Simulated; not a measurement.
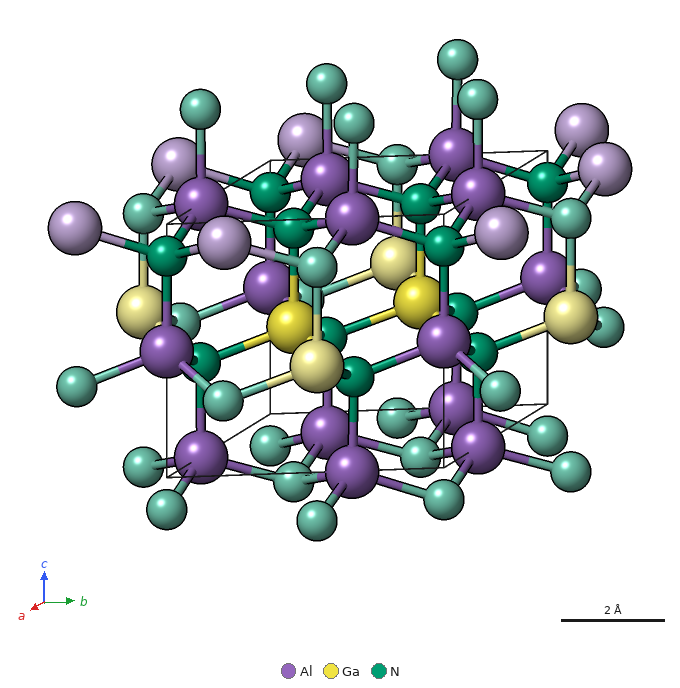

*The structure (ball-and-stick view of the cell of the calculation, seen slightly off an axis; neighbours outside the cell are drawn fainter). An atom can appear more than once, as a periodic image.*

Near neighbours in the periodic cell (some may lie outside the picture): Al has 4 N at 1.89 to 1.92 Å; Ga has 4 N at 1.96 to 1.98 Å; N has 2 Al at 1.89 to 1.91 Å and 2 Ga at 1.96 Å; N has 4 Al at 1.91 to 1.92 Å; N has 3 Al at 1.91 Å and 1 Ga at 1.98 Å.

Al$_{2}$GaN$_{3}$: single-point calculation

System: Al$_{2}$GaN$_{3}$ (P31m, 12 atoms in the cell).
Method: DFT, PBE, plane waves, PAW, no spin polarisation.

The structure was made by a generator, so it may or may not be a known phase.

## Input
```yaml
crystal:
  lattice:
    - [5.4684966422, 0.0, 0.0]
    - [-2.7342483211, 4.7358570127, 0.0]
    - [0.0, 0.0, 5.103706649]
  atoms:
    - { symbol: Al, position: [0.6688037239, 0.0, 0.9972592712] }
    - { symbol: Al, position: [0.3311962761, 0.3311962761, 0.9972592712] }
    - { symbol: Al, position: [0.0, 0.6688037239, 0.9972592712] }
    - { symbol: Al, position: [0.0, 0.0, 0.4986446752] }
    - { symbol: Ga, position: [0.6666666667, 0.3333333333, 0.4985577224] }
    - { symbol: Ga, position: [0.3333333333, 0.6666666667, 0.4985577224] }
    - { symbol: "N", position: [0.675529503, 0.0, 0.3715340326] }
    - { symbol: "N", position: [0.324470497, 0.324470497, 0.3715340326] }
    - { symbol: "N", position: [0.0, 0.675529503, 0.3715340326] }
    - { symbol: "N", position: [0.0, 0.0, 0.8738132129] }
    - { symbol: "N", position: [0.6666666667, 0.3333333333, 0.8870228778] }
    - { symbol: "N", position: [0.3333333333, 0.6666666667, 0.8870228778] }
basis:
  ecutwfc: 420
kpoints:
  mp_grid: { grid: [6, 6, 6] }
hamiltonian:
  xc: pbe
scf:
  occupations: { method: fixed }
  algorithm: density_mixing
output:
  forces: true
  eigenvalues: true
  stress: true
```

Hardware: 4 threads of Intel Xeon (Granite Rapids), 192 GiB of memory available, shared host.

Run as:
```bash
dft run input.yaml --threads 4 --pin off --max-ram 8192MiB --backend cpu --events-out ev --progress --plain --runs-dir out
```

## Log
```
Engine: dft, x86_64-unknown-linux-gnu
Pseudopotentials: kind: paw
Pseudopotential: Al, paw, valence charge 3, recommended cutoff 420 eV (normal), Al.paw
Pseudopotential: Ga, paw, valence charge 13, recommended cutoff 420 eV (normal), Ga.paw
Pseudopotential: N, paw, valence charge 5, recommended cutoff 420 eV (normal), N.paw
Functional definition: PBE
  parameter kappa = 0.804
  parameter beta = 0.06672455060314922
  exchange = pbe_x(kappa = kappa, mu = beta*pi^2/3)
  correlation = pbe_c(beta = beta)
Crystal: 12 atoms, lattice volume = 132.176 Å³
Basis set: ecut = 420 eV, 2579 PW (Γ), exchange–correlation on 80×80×72 points (8 copies of the dense FFT grid, shifted against one another)
Bands: 46, of which v1, the nominal top of the filled ones, is band 34 counted from 1 (33 counted from 0)
Symmetry: 6 space group operations
Space group: P31m (ITA 157), of the structure as read, at distance tolerance 5.1e-5 Å
k-points: 34 of 216 (time reversal used)
Non-local potential: Al, projectors of the file, l = 0: 2, l = 1: 2, l = 2: 1
Non-local potential: Ga, projectors of the file, l = 0: 2, l = 1: 2, l = 2: 3, l = 3: 1
Non-local potential: N, projectors of the file, l = 0: 2, l = 1: 2, l = 2: 1
PAW form: soft (Blöchl's): semilocal exchange-correlation on the pseudo side does not see the compensation charge
PAW one-centre angular grid: Al, 110 points (default); XC on 64 Gauss nodes
PAW one-centre angular grid: Ga, 590 points (default); XC on 64 Gauss nodes
PAW one-centre angular grid: N, 110 points (default); XC on 64 Gauss nodes
Initial density: superposition of atomic densities (neutral atoms: chi_scale 0, normalization atom), corrected by the library's trained network
Initial wavefunctions: pseudopotential atomic-orbital guess
Functional: x = pbe(κ = 0.804, μ = 0.2195149727645171), c = pbe(β = 0.06672455060314922)
SCF iter   1: F=—  HF=-12032.787374 eV  |F-HF|=—  |Δ(HF+E_count)|=         —  Δρ=1.45e-3  dr2=5.01e-3  ethr=1.77e-3  ⟨swp⟩=4.8  Hψ=5537  notcnv=0  defer=312
preconditioner: auto → Resta (q_TF=auto, 2.442 Å⁻¹)  ε∞=4.2  [insulator: Δε(μ)=3.185 eV  Ē_g=14.953 eV  n_scr=26 (ndim 8)  ℏωp=26.6 eV  f_vac=0.000  ε∞_Penn≈4.2]
SCF iter   2: F=—  HF=-12032.787086 eV  |F-HF|=—  |Δ(HF+E_count)|=   2.87e-4  Δρ=7.87e-4  dr2=1.20e-3  ethr=7.37e-6  ⟨swp⟩=2.1  Hψ=3016  notcnv=0  defer=338
SCF iter   3: F=—  HF=-12032.787044 eV  |F-HF|=—  |Δ(HF+E_count)|=   4.26e-5  Δρ=3.07e-4  dr2=3.07e-4  ethr=1.77e-6  ⟨swp⟩=2.1  Hψ=2091  notcnv=0  defer=236
automatic band count: iteration 3 solves 43 bands in place of 46: the levels show a gap, and the empty bands left out lie too high to hold charge; the band table lists the bands solved (type scf.n_extra_bands for more)
SCF iter   4: F=—  HF=-12032.786983 eV  |F-HF|=—  |Δ(HF+E_count)|=   6.05e-5  Δρ=8.89e-5  dr2=1.41e-5  ethr=4.51e-7  ⟨swp⟩=2.4  Hψ=2395  notcnv=0  defer=234
SCF iter   5: F=—  HF=-12032.786552 eV  |F-HF|=—  |Δ(HF+E_count)|=   4.31e-4  Δρ=5.17e-5  dr2=2.47e-6  ethr=2.07e-8  ⟨swp⟩=2.0  Hψ=2503  notcnv=0  defer=141
SCF iter   6: F=—  HF=-12032.786552 eV  |F-HF|=—  |Δ(HF+E_count)|=   3.46e-8  Δρ=1.70e-5  dr2=3.33e-7  ethr=3.64e-9  ⟨swp⟩=2.0  Hψ=2513  notcnv=0  defer=141
SCF iter   7: F=-12032.786552 eV  HF=-12032.786552 eV  |F-HF|=1.50e-8  |Δ(HF+E_count)|=   5.16e-8  Δρ=5.53e-6  dr2=3.01e-8  ethr=1.47e-10  ⟨swp⟩=11.8  Hψ=7185  notcnv=0
SCF 1 converged in 7 iterations: F = -12032.786552 eV  dr2 = 3.01e-8
  greatest PAW one-centre occupation: 0.995 electrons in one spin orbital (limit 2), on the Ga atom at site 5 (counted from 0), in its partial waves of l = 2
```

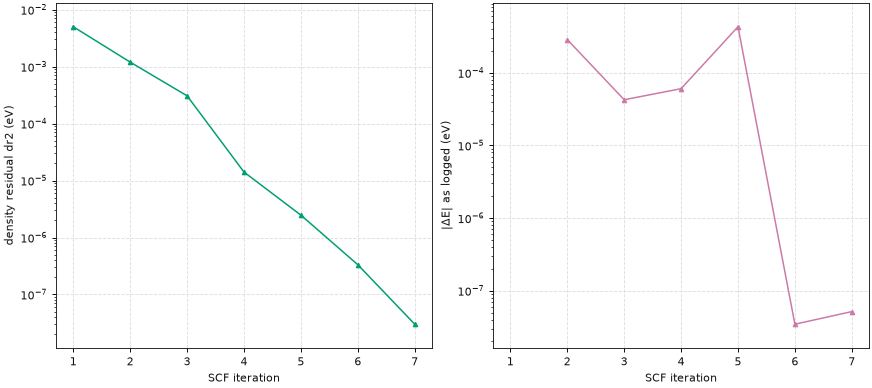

*Convergence of the self-consistent field: density residual dr2 and size of the energy change against the SCF iteration.*

The residual falls at every step.

```
SCF converged after 7 iterations
Free energy (F): -12032.786552 eV
Harris-Foulkes:  -12032.786552 eV  (|F-HF|=1.50e-8)
Internal energy: -12032.786552 eV  (E = F + TS)
E sigma→0 (E₀):  -12032.786552 eV
Fermi energy:    7.705474 eV
--- Per-component energies (eV) ---
  E_band       = 11.136888
  E_kinetic    = 1126.523361
  E_local      = -5764.005715  (includes V_loc(G=0)·N_el)
  E_nonlocal   = 1169.840457
  E_hartree    = 2572.363748
  E_xc         = -663.216629
  E_vxc        = -697.903148  (∫ρ·V_xc dr)
  E_paw        = -6621.162406  (= ΣΔE_a)
  E_vpaw       = -968.049381  (= ΣTr[D̂ρ^β])
  E_aug_tail   = 0.000509  (compensation charges beyond the density's cutoff)
  E_ewald      = -3853.129877
  E_smearing   = -0.000000  (= −TS)
  E_closure    = 0.000000  (closes the sum)
  Σ components = -12032.786552   (vs F -12032.786552, Δ=0.00e0)
--- Forces (eV/Å), atoms counted from 1 ---
  atom   1  Al    -0.00020920     0.00000000     0.00035123
  atom   2  Al     0.00010460     0.00018117     0.00035123
  atom   3  Al     0.00010460    -0.00018117     0.00035123
  atom   4  Al    -0.00000000     0.00000000     0.00073466
  atom   5  Ga     0.00000000     0.00000000     0.00005413
  atom   6  Ga     0.00000000    -0.00000000     0.00005413
  atom   7  N     -0.00004556     0.00000000    -0.00019805
  atom   8  N      0.00002278     0.00003946    -0.00019805
  atom   9  N      0.00002278    -0.00003946    -0.00019805
  atom  10  N      0.00000000     0.00000000    -0.00082862
  atom  11  N      0.00000000    -0.00000000    -0.00021328
  atom  12  N      0.00000000    -0.00000000    -0.00021328
  max |Σ_I F_I| component: 4.73e-5 eV/Å
--- Stress (GPa, compression-positive) ---
        0.000642      -0.000000       0.000000
       -0.000000       0.000642      -0.000000
        0.000000      -0.000000       0.002170
  P = ⅓ Tr σ = 0.0012 GPa (0.012 kbar)
--- Band table (eV; the first three rows and the last of 34) ---
  k-point 0: bands = ["-7.5255", "-6.3150", "-6.3150", "-6.2720", "-5.8740", "-5.2532", "-5.2532", "-5.1327", "-5.1324", "-5.1324", "-5.1023", "-5.1023", "-4.2998", "-4.2388", "-3.8014", "-3.8014", "1.5123", "2.9343", "2.9343", "2.9695", "3.3822", "3.8849", "3.8849", "5.1209", "5.1776", "5.2054", "5.2054", "5.3863", "5.3863", "6.8368", "6.8368", "7.7051", "7.7051", "7.7055", "10.9055", "12.8345", "12.8345", "13.4236", "15.8228", "16.0576", "16.0576", "16.7258", "16.7258"]
  k-point 1: bands = ["-7.4355", "-6.3131", "-6.3131", "-6.3069", "-5.8444", "-5.2538", "-5.2538", "-5.1734", "-5.1331", "-5.1331", "-5.1030", "-5.1030", "-4.3690", "-4.3268", "-3.7917", "-3.7917", "1.8769", "2.6396", "3.0493", "3.0493", "3.0923", "3.5541", "3.5541", "5.0648", "5.0648", "5.6245", "5.6381", "5.7338", "5.7338", "6.8784", "6.8784", "7.0799", "7.6614", "7.6614", "11.4272", "13.2028", "13.2028", "13.4873", "15.5622", "15.9899", "15.9899", "16.2736", "16.2736"]
  k-point 2: bands = ["-7.1925", "-6.4451", "-6.3093", "-6.3093", "-5.7810", "-5.2807", "-5.2548", "-5.2548", "-5.1345", "-5.1345", "-5.1045", "-5.1045", "-4.5718", "-4.3852", "-3.7722", "-3.7722", "2.1879", "2.4416", "3.0843", "3.1184", "3.1184", "3.3936", "3.3936", "4.5294", "4.5294", "5.7438", "6.3816", "6.3816", "6.4298", "6.5161", "6.9784", "6.9784", "7.5576", "7.5576", "12.3401", "13.5827", "14.0839", "14.0839", "14.8636", "15.4791", "15.4791", "15.4801", "15.7462"]
  k-point 33: bands = ["-6.6937", "-6.5241", "-6.5241", "-6.0528", "-6.0528", "-5.5237", "-5.1969", "-5.1817", "-5.1301", "-5.1301", "-5.0527", "-4.9686", "-4.9686", "-4.1527", "-4.0580", "-4.0580", "2.5051", "2.5051", "2.9013", "3.4665", "3.4665", "3.8300", "4.2945", "4.2945", "4.3757", "5.8832", "5.8832", "5.9204", "6.8382", "6.9118", "6.9118", "7.0263", "7.0263", "7.1852", "12.8911", "12.8911", "13.2208", "14.2510", "14.2510", "14.3587", "14.8140", "14.8140", "15.8691"]
```

## Summary

```csv
quantity,value
outcome,converged
space group (tolerance 0.01 Å),P31m (157)
electrons treated,68
free energy,−12032.7866 eV
Fermi energy,7.705 eV
gap on the k-point mesh,3.20 eV
pressure,0.00 GPa
largest force (length of the vector),0.001 eV/Å
wall time,2.8 s (CPU time 10 s)
peak memory,0.55 GiB
```

## Remarks

Settings chosen away from the usual ones: scf.algorithm set to density_mixing.
